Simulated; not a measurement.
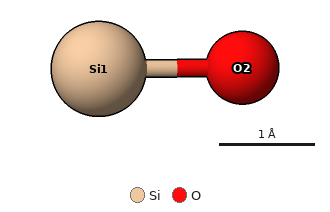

*The structure as given in the input (ball-and-stick view, seen at a tilt; atoms are numbered from 1 in the order of the input).*

# Single-point calculation of SiO

System: SiO.
Method: r2SCAN/def2-TZVPP, RKS.

The geometry was optimised with B3LYP/def2-SVP.

The input
```yaml
crystal:
  periodic: [false, false, false]
  atoms:
    - {symbol: Si, position_ang: [0.004965, 0.008768, 0.003699]}
    - {symbol: O, position_ang: [-0.702705, -1.238378, -0.522459]}
basis:
  gaussian:
    orbitals: def2-TZVPP
hamiltonian:
  xc: r2scan
```

Machine: 1 thread of Arm Neoverse V2, 24 GiB of memory available, shared host.

Launch command:
```bash
dft run run.yaml --threads 1 --pin off --max-ram 3480MiB --events-out events.jsonl --progress --plain --runs-dir runs
```

The program's output
```
Functional definition: r2SCAN
  name "r2SCAN"
  parameter k0 = 0.174
  parameter k1 = 0.065
  parameter a1 = 4.9479
  exchange = r2scan_x(k0 = k0, k1 = k1, a1 = a1)
  correlation = r2scan_c
439 factors; their error is unknown
mean field evaluation 1: about -9914.3347 eV, gradient 7.1e1 eV
mean field evaluation 2: about -9760.8255 eV, gradient 2.0e2 eV
mean field evaluation 4: about -9923.8123 eV, gradient 7.7e0 eV
mean field evaluation 8: about -9923.9607 eV, gradient 8.0e-2 eV
mean field evaluation 16: about -9923.9435 eV, gradient 7.8e-5 eV
mean field -9923.94350644 eV, -364.6981971713 hartree, gradient 7.8e-5 eV, S^2 0.000000; 0 other end points of the search recorded, 0 dependent functions left out
reference -9923.94351403 eV, -364.6981974499 hartree; 11, 11 occupied and 62, 62 virtual orbitals, 439 factors
Total energy: -9923.94351403 eV, -364.6981974499 hartree
```

Key numbers

| quantity | value |
| --- | --- |
| outcome | converged |
| total energy | −364.698197 hartree |
| basis functions | 73 |
| SCF solution under orbital rotations | stable |
| wall time | 1.3 s |
| peak memory | 0.087 GiB |
